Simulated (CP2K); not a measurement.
# C2H4AlFO (SMILES C=C[O][AlH][F]) at GFN1-xTB

What is the vertical ionisation energy of C2H4AlFO at GFN1-xTB? 

The calculation is run with CP2K 2026.2.

3 further runs of the same task are left out: 1 that didn't finish, 2 set aside as unsound or not needed.

### Step 1. Starting point

C2H4AlFO: 9 atoms, total charge 0, spin state singlet. SMILES: `C=C[O][AlH][F]`. The shape is that of a PBE0-D4/def2-TZVP optimisation. This is one conformer, not always the lowest.

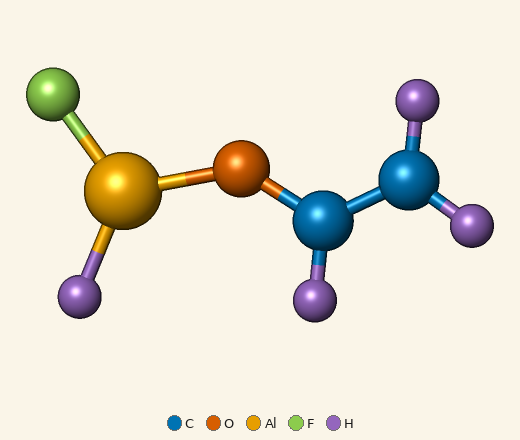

Viewed from a chosen angle; carbon blue, oxygen orange, aluminium amber, fluorine green, hydrogen purple.

### Step 2. The energy at GFN1-xTB

molecule.xyz reads:

```xyz
9

C     -1.562000    -0.360100     1.103900
C     -0.728000    -0.312900     0.075500
O      0.490300     0.256500     0.139600
Al     1.800800     0.519300    -0.884800
F      3.087600     1.301600    -0.235000
H     -1.297700     0.065300     2.064100
H     -2.527700    -0.832200     0.988500
H     -0.999000    -0.743100    -0.888800
H      1.824300     0.059200    -2.380300
```

mol.inp reads:

```
&FORCE_EVAL
  METHOD Quickstep
  &DFT
    CHARGE 0
    MULTIPLICITY 1
    &QS
      METHOD XTB
      EPS_DEFAULT 1.0E-10
      &XTB
        GFN_TYPE TBLITE
        &TBLITE
          METHOD GFN1
        &END TBLITE
        CHECK_ATOMIC_CHARGES F
      &END XTB
    &END QS
    ! cluster boundary conditions
    &POISSON
      PERIODIC NONE
      POISSON_SOLVER ANALYTIC
    &END POISSON
    ! self-consistent field
    &SCF
      SCF_GUESS ATOMIC
      EPS_SCF 1.0E-07
      MAX_SCF 150
      ADDED_MOS 8
      &DIAGONALIZATION
        ALGORITHM STANDARD
      &END DIAGONALIZATION
      &MIXING
        METHOD DIRECT_P_MIXING
        ALPHA 0.4
      &END MIXING
      &SMEAR ON
        METHOD FERMI_DIRAC
        ELECTRONIC_TEMPERATURE [K] 300
      &END SMEAR
    &END SCF
    &PRINT
      &MOMENTS
        PERIODIC F
        REFERENCE COM
        MAX_MOMENT 1
      &END MOMENTS
      &MO ON
        ENERGIES T
        OCCUPATION_NUMBERS T
        NDIGITS 6
        &EACH
          QS_SCF 0
        &END EACH
        ADD_LAST NUMERIC
      &END MO
      &HIRSHFELD OFF
      &END HIRSHFELD
    &END PRINT
  &END DFT
  &SUBSYS
    ! vacuum box
    &CELL
      ABC [angstrom] 13.6 10.1 12.4
      PERIODIC NONE
    &END CELL
    &TOPOLOGY
      COORD_FILE_NAME molecule.xyz
      COORD_FILE_FORMAT XYZ
      &CENTER_COORDINATES
      &END CENTER_COORDINATES
    &END TOPOLOGY
  &END SUBSYS
&END FORCE_EVAL

&GLOBAL
  PROJECT_NAME mol
  RUN_TYPE ENERGY
  PRINT_LEVEL MEDIUM
&END GLOBAL
```

The run is started by

```console
$ OMP_NUM_THREADS=1 cp2k.psmp -i mol.inp > mol.out 2>&1
```

Standard output:

```text
CP2K| version string:                                       CP2K version 2026.2
[...]
 GLOBAL| Method name                                                        CP2K
[...]
 GLOBAL| Run type                                                         ENERGY
[...]
                             - Atoms:                                          9
[...]
                             - Spherical basis functions:                     33
[...]
 Number of electrons:                                                         28
[...]
  *** SCF run converged in    19 steps ***
[...]
  Fermi energy:                                                -0.30136517268205
[...]
 TB_DIPOLE| Moment [Debye]         -1.28087256      -1.30124767      -2.28470926
 TB_DIPOLE| Derivative [a.u.]       0.00000000       0.00000000       0.00000000
[...]
 ENERGY| Total FORCE_EVAL ( QS ) energy [hartree]            -17.598485608164999
[...]
```

Run time: 0.22 s. Hardware: 1 thread of Arm Neoverse V2, shared host.

### Step 3. The doublet cation at the same level

molecule.xyz is that of step 2.

molecule.inp reads:

```
&GLOBAL
   PROJECT molecule
   RUN_TYPE ENERGY
   PRINT_LEVEL MEDIUM
&END

&FORCE_EVAL
   METHOD QS
   &DFT
      CHARGE 1
      MULTIPLICITY 2
      UKS T
      &QS
         METHOD XTB
         EPS_DEFAULT 1.0E-10
         &XTB
            GFN_TYPE TBLITE
            &TBLITE
               METHOD GFN1
            &END
            CHECK_ATOMIC_CHARGES F
         &END
      &END
      &POISSON
         PERIODIC NONE
         POISSON_SOLVER ANALYTIC
      &END
      &SCF
         SCF_GUESS ATOMIC
         EPS_SCF 1.0E-07
         MAX_SCF 150
         ADDED_MOS 8
         &DIAGONALIZATION
            ALGORITHM STANDARD
         &END
         &MIXING
            METHOD DIRECT_P_MIXING
            ALPHA 0.4
         &END
         &SMEAR ON
            METHOD FERMI_DIRAC
            ELECTRONIC_TEMPERATURE [K] 300
            FIXED_MAGNETIC_MOMENT 1.0
         &END
      &END
      &PRINT
         &MOMENTS
            PERIODIC F
            REFERENCE COM
            MAX_MOMENT 1
         &END
         &MO ON
            ENERGIES T
            OCCUPATION_NUMBERS T
            NDIGITS 6
            &EACH
               QS_SCF 0
            &END
            ADD_LAST NUMERIC
         &END
         &HIRSHFELD OFF
         &END
      &END
   &END
   # structure
   &SUBSYS
      # vacuum box
      &CELL
         ABC [angstrom] 13.6 10.1 12.4
         PERIODIC NONE
      &END
      &TOPOLOGY
         COORD_FILE_NAME molecule.xyz
         COORD_FILE_FORMAT XYZ
         &CENTER_COORDINATES
         &END
      &END
   &END
&END
```

The run is started by

```console
$ OMP_NUM_THREADS=1 cp2k.psmp -i molecule.inp > molecule.out 2>&1
```

Standard output:

```text
CP2K| version string:                                       CP2K version 2026.2
[...]
 GLOBAL| Method name                                                        CP2K
[...]
 GLOBAL| Run type                                                         ENERGY
[...]
                             - Atoms:                                          9
[...]
                             - Spherical basis functions:                     33
[...]
 Number of electrons:                                                         14
[...]
  *** SCF run converged in    44 steps ***
[...]
  Fermi energy:                                                -0.59684473035895
[...]
 TB_DIPOLE| Moment [Debye]         -6.16490490      -3.19195040      -1.33460499
 TB_DIPOLE| Derivative [a.u.]       0.00000000       0.00000000       0.00000000
[...]
 ENERGY| Total FORCE_EVAL ( QS ) energy [hartree]            -17.050874745283554
[...]
```

Run time: 0.3 s. Hardware: 1 thread of Arm Neoverse V2, shared host.

### Step 4. What came out

Level: GFN1-xTB.

| quantity | value |
| --- | --- |
| singlet C2H4AlFO: total energy | -17.59849 Eh |
| singlet C2H4AlFO: dipole moment (from atomic charges alone) | 2.92 D |
| singlet C2H4AlFO: HOMO energy | -11.42 eV |
| singlet C2H4AlFO: LUMO energy | -7.30 eV |
| singlet C2H4AlFO: HOMO–LUMO gap | 4.12 eV |
| singlet C2H4AlFO: dispersion energy | -5.93 kJ/mol |
| doublet cation: total energy | -17.05087 Eh |
| doublet cation: HOMO energy (highest over α and β) | -18.26 eV |
| doublet cation: LUMO energy (lowest over α and β) | -18.17 eV |
| doublet cation: dispersion energy | -5.93 kJ/mol |
| vertical ionisation energy (to the doublet cation) | 14.901 eV |

In words: Removing an electron at fixed nuclei costs 14.90 eV (1438 kJ/mol). xTB total energies overstate such differences by several eV unless an empirical shift is taken off; none is applied here. The dipole (singlet C2H4AlFO) comes from point charges on the atoms alone, without atomic dipoles, so it is partial.
